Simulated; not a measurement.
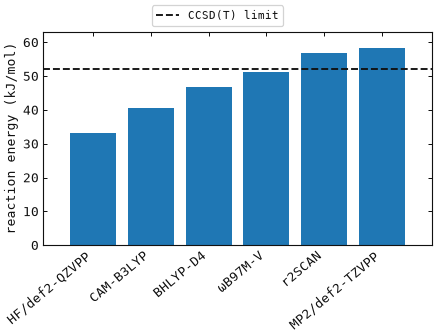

Electronic reaction energy of BNH₂BrF (NB(F)Br) + H₂ ([H][H]) → BNH₃F (NBF) + HBr (Br) (SMILES in brackets) at several levels (functionals in def2-TZVPP unless a basis is named), isolated molecules at PBE0-D4 triple-zeta geometries, minima by their frequencies, no zero-point or thermal terms. The line is frozen-core CCSD(T) at the basis limit (MP2 extrapolated from triple and quadruple zeta, plus CCSD(T) less MP2 in a smaller set). No dispersion term is added to CAM-B3LYP and r2SCAN. The distance of MP2/def2-TZVPP to the limit includes basis error.

> What do zero-point energy and temperature add?

Zero-point change 9.7 kJ/mol; at 298.15 K and 1 bar the CCSD(T) limit plus thermal terms gives an enthalpy of reaction of 59.5 and a free energy of 52.1 kJ/mol (harmonic PBE0-D4 modes, ideal gas).

> Give the values.

```csv
level,kJ/mol,less CCSD(T) limit
HF/def2-QZVPP,33.0,−19.1
CAM-B3LYP,40.6,−11.6
BHLYP-D4,46.7,−5.5
ωB97M-V,51.2,−1.0
r2SCAN,56.8,4.6
MP2/def2-TZVPP,58.4,6.3
CCSD(T) limit,52.2,0.0
```

Caveats: no scalar relativity up to krypton; outer-core shells are correlated without core-valence functions, which makes the correlated values less sure.
